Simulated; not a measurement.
# Geometry relaxation, with input and output: CH$_{5}$FOZn

CH$_{5}$FOZn, computed with RKS PBE0-D4/def2-SVP.

The input holds or restrains some coordinates. It belongs to a series of runs on one base structure; here: pulled along the bonds that form and break, towards end A.

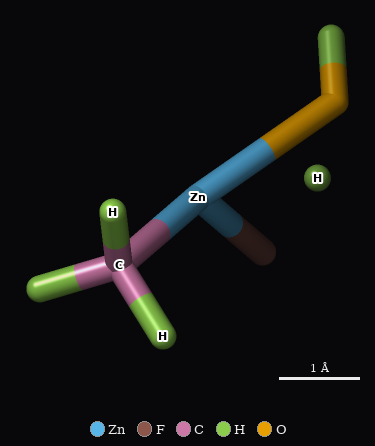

Fig. 1: The structure as given in the input (stick view, seen at a tilt). Sticks mark near contacts. Bond lengths as drawn: C–H 1.08 Å, C–Zn 1.99 Å, F–Zn 2.13 Å, H–O 0.96 Å and O–Zn 2.20 Å.

Summary

```tsv
quantity	value
outcome	converged under the restraints of the input
total energy	−54278.8883 eV
mean-field energy	−54278.8010 eV
largest force (length of the vector) at the end, held atoms and coordinates included	0.457 eV/Å
hardware	2 threads of Intel Xeon (Sapphire Rapids), 16 GiB of memory available, shared host
wall time	21 s (CPU time 40 s)
peak memory	0.24 GiB
```

The input
```yaml
crystal:
  periodic: [false, false, false]
  atoms:
    - { symbol: Zn, position_ang: [-0.2519, -0.0202, -0.0488] }
    - { symbol: F, position_ang: [-0.5718, -2.1195, -0.1643] }
    - { symbol: C, position_ang: [0.3609, 1.2209, 1.3786] }
    - { symbol: H, position_ang: [-0.2775, -1.7562, -1.2751] }
    - { symbol: O, position_ang: [-0.019, -0.8104, -2.0842] }
    - { symbol: H, position_ang: [-0.3742, 1.3027, 2.1681] }
    - { symbol: H, position_ang: [0.559, 2.2068, 0.9803] }
    - { symbol: H, position_ang: [1.2771, 0.8202, 1.7964] }
    - { symbol: H, position_ang: [-0.7025, -0.8443, -2.7509] }
basis:
  gaussian: { orbitals: def2-SVP }
hamiltonian:
  xc: pbe0
  dispersion: d4
relax:
  f_tol: 0.15
  max_steps: 25
  restrain:
    - { distance: [0, 4], at: 3.18, k: 30.0 }
    - { distance: [3, 1], at: 2.18, k: 30.0 }
    - { distance: [0, 1], at: 1.79, k: 30.0 }
    - { distance: [3, 4], at: 0.97, k: 30.0 }
output:
  orbitals: {}
```

Launched with:
```bash
dft run input.yaml --threads 2 --pin off --max-ram 3072MiB --backend cpu --events-out ev --progress --plain --runs-dir out
```

The program's output
```
The last accepted step is kept in [file] (removed where the run ends without a failure and the disk answers)
Engine: dft, x86_64-unknown-linux-gnu
Functional definition: PBE0
  parameter a = 0.25
  parameter kappa = 0.804
  parameter beta = 0.06672455060314922
  exchange = (1 - a)*pbe_x(kappa = kappa, mu = beta*pi^2/3) + a*exact_x
  correlation = pbe_c(beta = beta)
1042 factors; integrals over basis functions are off by at most 2.9e-4 eV
mean field evaluation 1: about -54268.1025 eV, gradient 7.3e1 eV
mean field evaluation 2: about -54257.3293 eV, gradient 1.0e2 eV
mean field evaluation 4: about -54278.2991 eV, gradient 5.3e0 eV
mean field evaluation 8: about -54278.4088 eV, gradient 2.2e-1 eV
mean field evaluation 16: about -54278.4089 eV, gradient 9.5e-6 eV
mean field -54278.40889298 eV, -1994.6947355900 hartree, gradient 9.5e-6 eV, S^2 0.000000; 0 other end points of the search recorded, 0 dependent functions left out
the calculation of the forces begins
reference -54278.40892652 eV, -1994.6947368225 hartree; 29, 29 occupied and 69, 69 virtual orbitals, 1042 factors
relax step   1: F+E_penalty+E_count = -54278.50263118 eV  Δ(F+E_penalty+E_count) = +0.000e0 eV  max|allowed force component| = 2.609e0 eV/Å  E_restraint = 31.84506001 eV  max|allowed force component, restraints' pulls added| = 3.313e1 eV/Å  Δτ_max = 0.0000 Å  (27 SCF iters, accepted)
  distance Zn 0 - O 4 = 2.1958 Å
  distance H 3 - F 1 = 1.2052 Å
  distance Zn 0 - F 1 = 2.1267 Å
  distance H 3 - O 4 = 1.2712 Å
these checks for a lower state are left out or cut short: starts, cluster_reference, orbital_swaps, neighbouring_geometries, increment
1042 factors; integrals over basis functions are off by at most 3.0e-4 eV
mean field -54278.32201964 eV, -1994.6915430536 hartree, gradient 1.8e-5 eV, S^2 0.000000; 0 other end points of the search recorded, 0 dependent functions left out
[... from here on the field's lines of each further geometry are left out, up to the last ...]
relax step   2: F+E_penalty+E_count = -54278.41428953 eV  Δ(F+E_penalty+E_count) = +8.834e-2 eV  max|allowed force component| = 3.957e0 eV/Å  E_restraint = 13.95843800 eV  max|allowed force component, restraints' pulls added| = 2.411e1 eV/Å  Δτ_max = 0.1946 Å  (35 SCF iters, accepted)
relax step   3: F+E_penalty+E_count = -54278.63675019 eV  Δ(F+E_penalty+E_count) = -2.225e-1 eV  max|allowed force component| = 2.986e0 eV/Å  E_restraint = 4.28760974 eV  max|allowed force component, restraints' pulls added| = 1.048e1 eV/Å  Δτ_max = 0.1947 Å  (30 SCF iters, accepted)
relax step   4: F+E_penalty+E_count = -54278.60806734 eV  Δ(F+E_penalty+E_count) = +2.868e-2 eV  max|allowed force component| = 1.281e0 eV/Å  E_restraint = 0.16109370 eV  max|allowed force component, restraints' pulls added| = 3.619e0 eV/Å  Δτ_max = 0.1985 Å  (28 SCF iters, accepted)
relax step   5: F+E_penalty+E_count = -54278.75079245 eV  Δ(F+E_penalty+E_count) = -1.427e-1 eV  max|allowed force component| = 1.169e0 eV/Å  E_restraint = 0.01521758 eV  max|allowed force component, restraints' pulls added| = 1.533e0 eV/Å  Δτ_max = 0.1947 Å  (29 SCF iters, accepted)
relax step   6: F+E_penalty+E_count = -54278.85222051 eV  Δ(F+E_penalty+E_count) = -1.014e-1 eV  max|allowed force component| = 3.441e-1 eV/Å  E_restraint = 0.00367936 eV  max|allowed force component, restraints' pulls added| = 3.776e-1 eV/Å  Δτ_max = 0.1999 Å  (29 SCF iters, accepted)
relax step   7: F+E_penalty+E_count = -54278.88306277 eV  Δ(F+E_penalty+E_count) = -3.084e-2 eV  max|allowed force component| = 3.354e-1 eV/Å  E_restraint = 0.00313572 eV  max|allowed force component, restraints' pulls added| = 4.849e-2 eV/Å  Δτ_max = 0.1350 Å  (29 SCF iters, accepted)
relax step   8: F+E_penalty+E_count = -54278.87088961 eV  Δ(F+E_penalty+E_count) = +1.217e-2 eV  max|allowed force component| = 1.212e0 eV/Å  E_restraint = 0.00674514 eV  max|allowed force component, restraints' pulls added| = 1.233e0 eV/Å  Δτ_max = 0.1950 Å  (29 SCF iters, rejected (line search))
relax step   9: F+E_penalty+E_count = -54278.88575322 eV  Δ(F+E_penalty+E_count) = -2.690e-3 eV  max|allowed force component| = 3.884e-1 eV/Å  E_restraint = 0.00312363 eV  max|allowed force component, restraints' pulls added| = 3.531e-1 eV/Å  Δτ_max = 0.0954 Å  (30 SCF iters, accepted)
the calculation of the forces begins
reference -54278.80103044 eV, -1994.7091463758 hartree; 29, 29 occupied and 69, 69 virtual orbitals, 1043 factors
relax step  10: F+E_penalty+E_count = -54278.88825640 eV  Δ(F+E_penalty+E_count) = -2.503e-3 eV  max|allowed force component| = 3.535e-1 eV/Å  E_restraint = 0.00317617 eV  max|allowed force component, restraints' pulls added| = 1.455e-2 eV/Å  Δτ_max = 0.0391 Å  (30 SCF iters, accepted)
  distance Zn 0 - O 4 = 3.1707 Å
  distance H 3 - F 1 = 2.1732 Å
  distance Zn 0 - F 1 = 1.7812 Å
  distance H 3 - O 4 = 0.9686 Å
1043 factors; integrals over basis functions are off by at most 4.9e-4 eV
mean field evaluation 96: about -54278.8010 eV, gradient 6.6e-5 eV
```

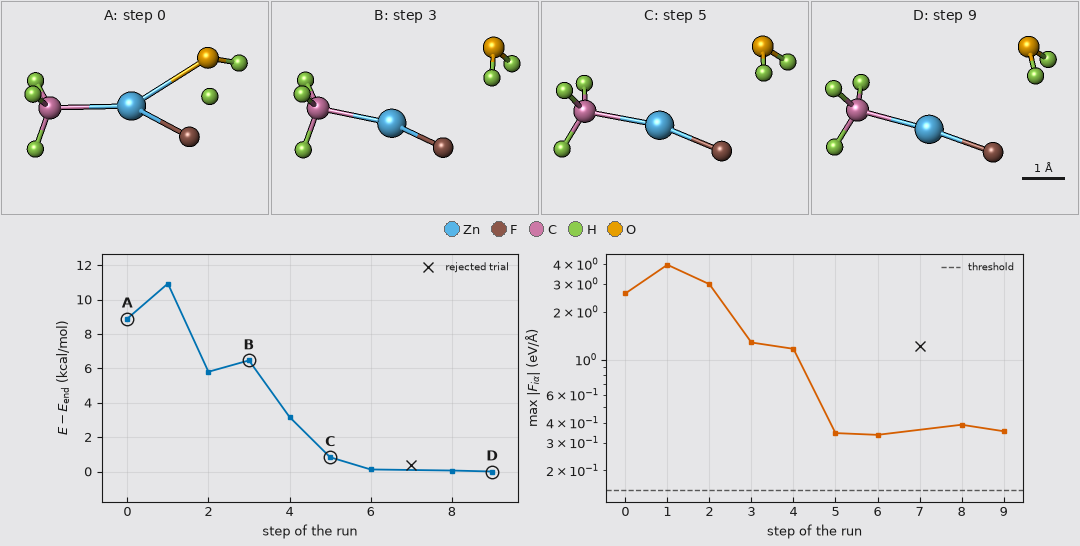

Fig. 2: Frames of the restrained relaxation (ball-and-stick view, seen at a tilt) above the curves, on which the letters mark them (the first geometry is step 0 here and step 1 in the log).

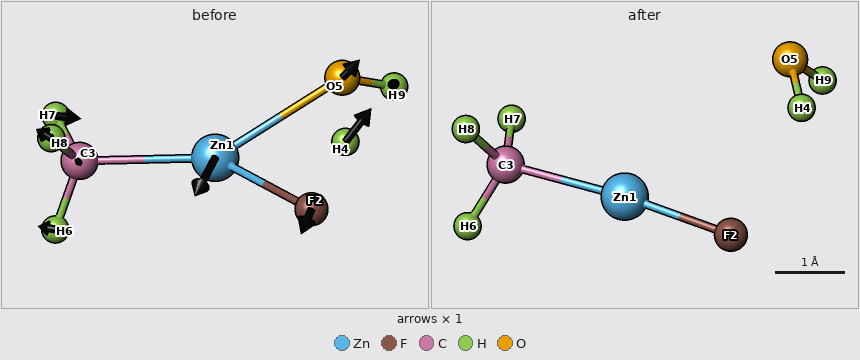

Fig. 3: Before (left) and after (right) the restrained relaxation, at one scale (ball-and-stick view, seen at a tilt). The black arrows give the displacements, at true length. The atom that moves furthest after the best rigid fit is Zn1 (0.85 Å). Largest moves by element: Zn 0.85 Å, H 0.64 Å, F 0.44 Å, O 0.38 Å, C 0.09 Å. Among the contacts that change: Zn1–O5 2.196 → 3.171 Å, Zn1–F2 2.127 → 1.781 Å, H4–O5 1.271 → 0.969 Å, Zn1–C3 1.988 → 1.922 Å. New bonds form: H4–O5 (1.27 → 0.97 Å). Bonds break: Zn1–O5 (2.20 → 3.17 Å). Among the angles that change: F2–Zn1–C3 134.5° → 175.2°, Zn1–C3–H8 107.8° → 110.3°. The energy falls by 8.89 kcal/mol in 9 geometry steps. Largest force component: 2.6 eV/Å at the start, 0.35 eV/Å at the end. The line search rejected the trial step at point 7 (counted from 0) and went back. (Atoms are counted from 1 in the order of the input.)

```
mean field -54278.80099403 eV, -1994.7091450379 hartree, gradient 1.6e-5 eV, S^2 0.000000; 1 other end points of the search recorded, 0 dependent functions left out
the calculation of the forces begins
reference -54278.80103044 eV, -1994.7091463758 hartree; 29, 29 occupied and 69, 69 virtual orbitals, 1043 factors
Total energy: -54278.88829280 eV, -1994.7123532087 hartree
Atom 0 at    -0.272298    -0.433185     0.694826 Å, force    -0.051907    -0.284708    -0.353510 eV/Å
Atom 1 at    -0.913236    -1.991406     0.116908 Å, force     0.171093     0.260911    -0.102560 eV/Å
Atom 2 at     0.370942     1.206159     1.464769 Å, force    -0.000264    -0.005540    -0.001821 eV/Å
Atom 3 at    -0.130704    -1.732546    -1.893892 Å, force    -0.060181     0.009021     0.172125 eV/Å
Atom 4 at     0.130215    -0.953448    -2.406883 Å, force    -0.059645     0.006207     0.304735 eV/Å
Atom 5 at    -0.269439     1.523570     2.301699 Å, force     0.002394     0.001178    -0.001110 eV/Å
Atom 6 at     0.384714     2.008465     0.711880 Å, force    -0.001362    -0.001079    -0.003736 eV/Å
Atom 7 at     1.395874     1.074208     1.844252 Å, force    -0.006409     0.002799     0.000422 eV/Å
Atom 8 at    -0.695969    -0.701818    -2.833461 Å, force     0.006281     0.011211    -0.014546 eV/Å
Dipole moment:    -0.164723     0.309156     0.176756 e Å
```

Trajectory as extended XYZ (Å, eV, eV/Å), 10 frames, from step=1 to step=10
```
9
Properties=species:S:1:pos:R:3:forces:R:3 step=1 energy=-54278.50263
Zn   -0.2519   -0.0202   -0.0488    0.3946  -1.2111  -0.8683
F    -0.5718   -2.1195   -0.1643    0.3239   1.2276  -0.6210
C     0.3609    1.2209    1.3786   -0.5121  -0.6166  -0.8891
H    -0.2775   -1.7562   -1.2751    0.1041   0.9546  -0.4222
O    -0.0190   -0.8104   -2.0842   -0.0586  -0.8644   2.6094
H    -0.3742    1.3027    2.1681   -0.4485   0.0210   0.4526
H     0.5590    2.2068    0.9803    0.1150   0.5719  -0.2608
H     1.2771    0.8202    1.7964    0.4973  -0.2673   0.1930
H    -0.7025   -0.8443   -2.7509   -0.4156   0.1843  -0.1936
9
Properties=species:S:1:pos:R:3:forces:R:3 step=2 energy=-54278.41429
Zn   -0.2909   -0.0568    0.1383    0.0648  -2.6755  -1.0440
F    -0.5916   -2.0566   -0.0205    0.2435   2.0846  -0.4652
C     0.3614    1.2265    1.3890   -0.1476   0.1752  -0.3153
H    -0.2342   -1.6815   -1.4417    0.4953   1.7096  -1.9366
O     0.0255   -0.9207   -2.2349    0.5351  -1.6391   3.9566
H    -0.3787    1.3051    2.1760   -0.3112   0.1404   0.5362
H     0.5595    2.2121    0.9762    0.0544   0.3640  -0.1681
H     1.2824    0.8181    1.7993    0.3641  -0.1656   0.1965
H    -0.7333   -0.8462   -2.7817   -1.2984   0.0062  -0.7601
9
Properties=species:S:1:pos:R:3:forces:R:3 step=3 energy=-54278.63675
Zn   -0.3269   -0.1001    0.2805   -0.1003  -2.9860  -0.9781
F    -0.6153   -1.9953    0.1259    0.0986   1.9634  -0.4043
C     0.3616    1.2323    1.3918    0.0652   0.5465   0.1199
H    -0.1886   -1.6391   -1.6261    0.1439   0.0353  -0.2721
O     0.0588   -0.9948   -2.3357    0.5688  -0.1479   1.5343
H    -0.3803    1.3083    2.1826   -0.1546   0.2471   0.5399
H     0.5600    2.2164    0.9736    0.0183   0.2968  -0.1737
H     1.2856    0.8172    1.8012    0.2395  -0.0587   0.1737
H    -0.7548   -0.8450   -2.7937   -0.8795   0.1035  -0.5397
9
Properties=species:S:1:pos:R:3:forces:R:3 step=4 energy=-54278.60807
Zn   -0.3682   -0.1628    0.4432    0.1663  -1.2810  -0.7049
F    -0.6537   -1.9147    0.2582   -0.1975   0.2602  -0.5239
C     0.3626    1.2513    1.4097    0.0326   0.4028   0.2724
H    -0.1247   -1.6836   -1.8087   -0.1554  -1.0721   1.0777
O     0.0918   -1.0487   -2.4761   -0.1149   1.0416  -0.4239
H    -0.3739    1.3311    2.2143    0.0670   0.3731   0.4598
H     0.5570    2.2279    0.9664   -0.0391   0.1514  -0.1688
H     1.2927    0.8260    1.8106    0.1070   0.1103   0.1486
H    -0.7836   -0.8265   -2.8176    0.1340   0.0137  -0.1370
9
Properties=species:S:1:pos:R:3:forces:R:3 step=5 energy=-54278.75079
Zn   -0.3405   -0.2091    0.5399   -0.0288  -1.1688  -0.6562
F    -0.7662   -1.9151    0.1398    0.0730   0.6709  -0.1571
C     0.3647    1.2795    1.4784   -0.0676   0.1317   0.3584
H    -0.0581   -1.8143   -1.9366    0.1953   0.9822  -0.3942
O     0.0776   -1.0099   -2.5039   -0.7406  -0.9009   0.7867
H    -0.3153    1.4345    2.3350    0.1699   0.1916  -0.0175
H     0.5273    2.2296    0.9513   -0.0777  -0.1003  -0.0741
H     1.3259    0.9107    1.8724    0.0415   0.1650   0.0561
H    -0.8154   -0.9060   -2.8762    0.4351   0.0285   0.0978
9
Properties=species:S:1:pos:R:3:forces:R:3 step=6 energy=-54278.85222
Zn   -0.2691   -0.3114    0.5826   -0.2147  -0.2857  -0.0104
F    -0.9155   -1.8941    0.0892    0.2099   0.1931  -0.2587
C     0.3663    1.2407    1.5285    0.1545  -0.0920  -0.3270
H    -0.0272   -1.7303   -1.8893   -0.1748   0.0308   0.0689
O     0.0786   -0.9817   -2.4959    0.0622   0.0207   0.3441
H    -0.2541    1.4993    2.3968   -0.0664  -0.0561   0.0136
H     0.4139    2.1019    0.8475    0.0261   0.0899   0.0498
H     1.3874    1.0118    1.8703    0.0154   0.1124   0.0756
H    -0.7802   -0.9363   -2.9296   -0.0122  -0.0131   0.0442
9
Properties=species:S:1:pos:R:3:forces:R:3 step=7 energy=-54278.88306
Zn   -0.2948   -0.3987    0.6749   -0.0457  -0.2765  -0.3354
F    -0.9262   -1.9605    0.0963    0.1833   0.2553  -0.1018
C     0.3737    1.2137    1.4795    0.0164  -0.0016   0.0016
H    -0.0665   -1.7166   -1.8847   -0.0748   0.0145   0.1645
O     0.1055   -0.9314   -2.4251   -0.0575  -0.0357   0.2838
H    -0.2534    1.5136    2.3310   -0.0485   0.0166   0.0276
H     0.4004    2.0427    0.7575   -0.0162  -0.0047  -0.0314
H     1.3961    1.0553    1.8539    0.0299  -0.0164  -0.0073
H    -0.7346   -0.8180   -2.8831    0.0130   0.0485  -0.0017
9
Properties=species:S:1:pos:R:3:forces:R:3 step=8 energy=-54278.87089 accepted=F
Zn   -0.2788   -0.4400    0.6903   -0.0177  -0.3109  -0.3245
F    -0.9163   -2.0045    0.1179    0.1690   0.3131  -0.0993
C     0.3671    1.2025    1.4586    0.0556   0.0788  -0.0620
H    -0.1525   -1.7503   -1.8945    0.0891   0.3541  -0.0476
O     0.1576   -0.9728   -2.4003   -1.2123   0.0706   0.0671
H    -0.2576    1.5234    2.3061   -0.0304  -0.0175  -0.0177
H     0.3631    2.0047    0.7001    0.0091  -0.0772   0.0856
H     1.4004    1.0842    1.8264   -0.0681  -0.0176  -0.0569
H    -0.6829   -0.6473   -2.8043    1.0057  -0.3935   0.4553
9
Properties=species:S:1:pos:R:3:forces:R:3 step=9 energy=-54278.88575
Zn   -0.2832   -0.4202    0.6836   -0.0401  -0.2687  -0.3321
F    -0.9211   -1.9803    0.1081    0.1731   0.2570  -0.1110
C     0.3708    1.2087    1.4684    0.0075   0.0096  -0.0023
H    -0.1029   -1.7308   -1.8893   -0.0485   0.0491   0.1379
O     0.1301   -0.9501   -2.4156   -0.3884   0.0302   0.1840
H    -0.2617    1.5189    2.3141   -0.0084  -0.0022  -0.0064
H     0.3872    2.0232    0.7281   -0.0050  -0.0198   0.0020
H     1.3964    1.0656    1.8428   -0.0071  -0.0006  -0.0095
H    -0.7155   -0.7351   -2.8401    0.3169  -0.0545   0.1373
9
Properties=species:S:1:pos:R:3:forces:R:3 step=10 energy=-54278.88826
Zn   -0.2723   -0.4332    0.6948   -0.0519  -0.2847  -0.3535
F    -0.9132   -1.9914    0.1169    0.1711   0.2609  -0.1026
C     0.3709    1.2062    1.4648   -0.0003  -0.0055  -0.0018
H    -0.1307   -1.7325   -1.8939   -0.0602   0.0090   0.1721
O     0.1302   -0.9534   -2.4069   -0.0596   0.0062   0.3047
H    -0.2694    1.5236    2.3017    0.0024   0.0012  -0.0011
H     0.3847    2.0085    0.7119   -0.0014  -0.0011  -0.0037
H     1.3959    1.0742    1.8443   -0.0064   0.0028   0.0004
H    -0.6960   -0.7018   -2.8335    0.0063   0.0112  -0.0145
```

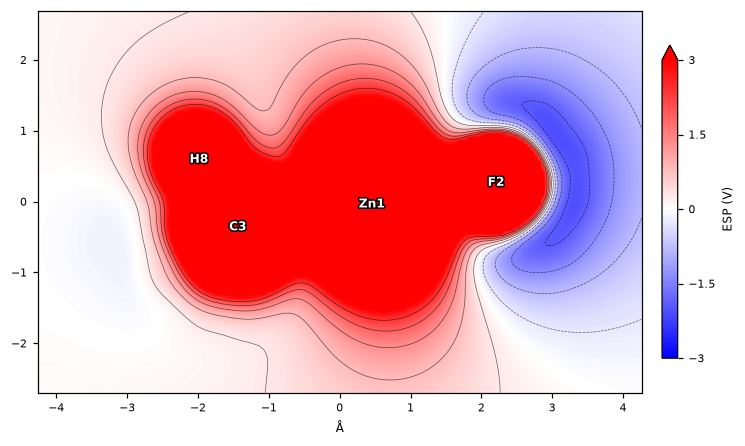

Fig. 4: Molecular electrostatic potential on the plane of atoms Zn1, C3 and H8. Atoms in the plane: Zn, F, C and H.

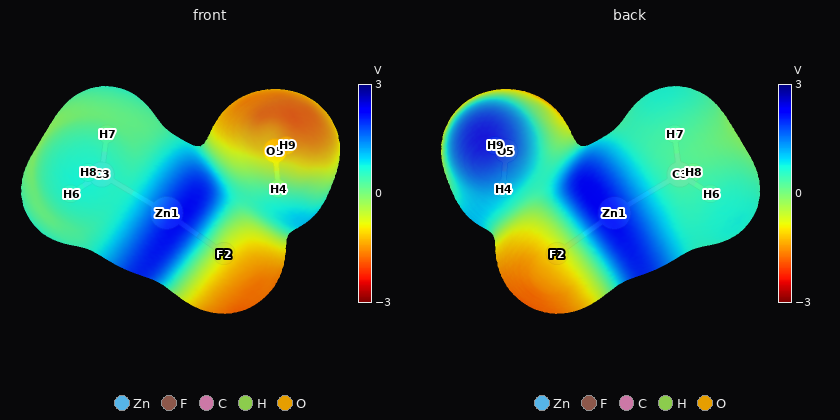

Fig. 5: The electrostatic potential painted on the density surface at 0.002 e/bohr³, seen face on and from behind; the colour scale runs from red (negative) to blue (positive).

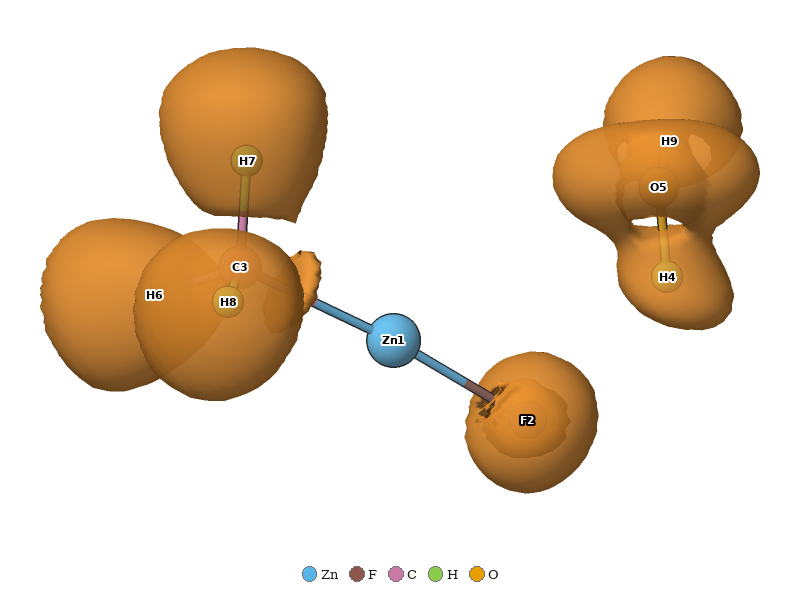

Fig. 6: Isosurface of the ELF at 0.8 (orange), seen at a tilt. Only the valence region is drawn (cores and ρ < 0.01 e/Å³ removed). Values along some short contacts: Zn1···O5 (3.17 Å): the ELF is only about 0 between them. Zn–F (1.78 Å): the ELF peaks at about 0.80 in the valence shell of F, 0.5 Å from its nucleus, and is about 0.15 at the midpoint.
